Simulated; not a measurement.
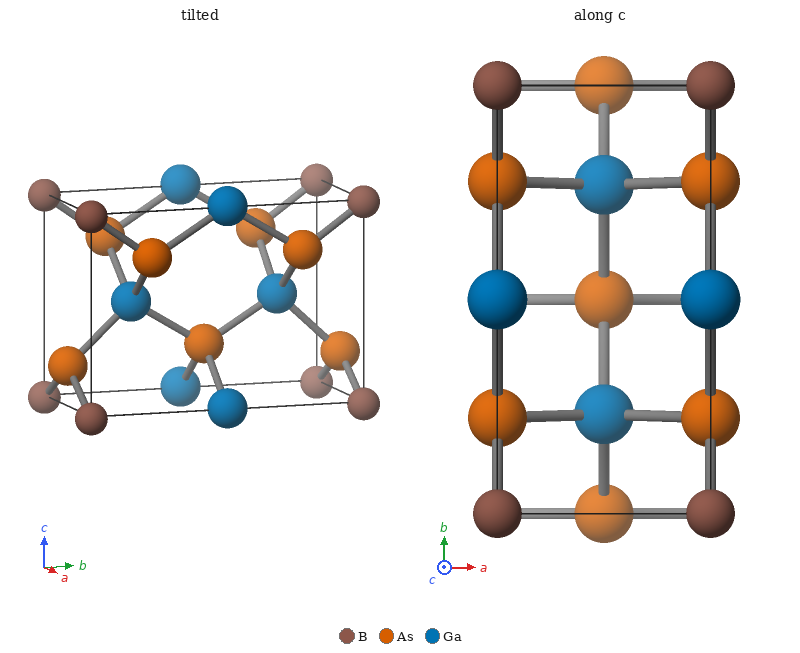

We look at a ball-and-stick model of the crystal slightly off an axis and along the c axis. The lines enclose the conventional unit cell; boundary atoms appear with their images.

Ga$_{3}$BAs$_{4}$, space group Pmm2 (No. 25), a = 3.836 Å, b = 7.707 Å, c = 5.478 Å, α = 90.00°, β = 90.00°, γ = 90.00°. Its origin is a structure type filled with these elements by a generator (whether the compound takes this form wasn't checked). Earlier steps of the study, as a rule a relaxation of our own, may have changed the cell and positions, so they can lie some per cent off the listed ones. It was run through an electronic-structure code as a DFT input.

This one geometry was computed with an electronic-structure code (DFT, plane waves, PAW) at five levels of theory: HSE06, PBE0, PBE, r2SCAN and PBE with spin-orbit coupling. It was relaxed beforehand with r2SCAN.

Which level gives the highest pressure at this volume, and what does that say about its equilibrium volume?

Answer. Highest: PBE (2.7 GPa) and PBE with spin-orbit coupling (2.6 GPa), which points to the largest equilibrium volume. Lowest, with the smallest volume: HSE06 (0.4 GPa), PBE0 (0.2 GPa) and r2SCAN (0.0 GPa). Levels within 0.5 GPa of each other can't be told apart.

How does the band gap change with the level of theory?

Answer. PBE with spin-orbit coupling: a gap of 0.44 eV, indirect; PBE: a gap of 0.49 eV, indirect; r2SCAN: a gap of 0.76 eV, indirect; HSE06: a gap of 1.20 eV, indirect; PBE0: a gap of 1.85 eV, indirect.

Collect the results in a table.

Answer.
| level | cutoff (eV) | k-mesh of the run's cell | gap (eV) | pressure (GPa) |
| --- | --- | --- | --- | --- |
| HSE06 | 420 | 4×2×4 | 1.20 | 0.4 |
| PBE0 | 420 | 4×2×4 | 1.85 | 0.2 |
| PBE | 420 | 6×4×6 | 0.49 | 2.7 |
| r2SCAN | 500 | 6×4×6 | 0.76 | 0.0 |
| PBE with spin-orbit coupling | 420 | 6×4×6 | 0.44 | 2.6 |

Gaps are taken on the k-mesh, the band path or extra points of each run.

Run times: 5 timed runs behind this (inputs of 8 atoms) took 25 s to 2.3 min of wall time each (median 1.9 min), on 4 threads of Arm Neoverse V2. Among them: PBE band structure, 25 s; r2SCAN single point, 30 s; PBE0 single point, 2.2 min; HSE06 single point, 2.3 min. Launch command: `dft run input.yaml --threads 4 --pin off --max-ram 6451MiB --backend cpu --events-out ev --progress --plain --runs-dir out`. Each time covers all that its run computed. The hosts were shared, and the program was a development build.
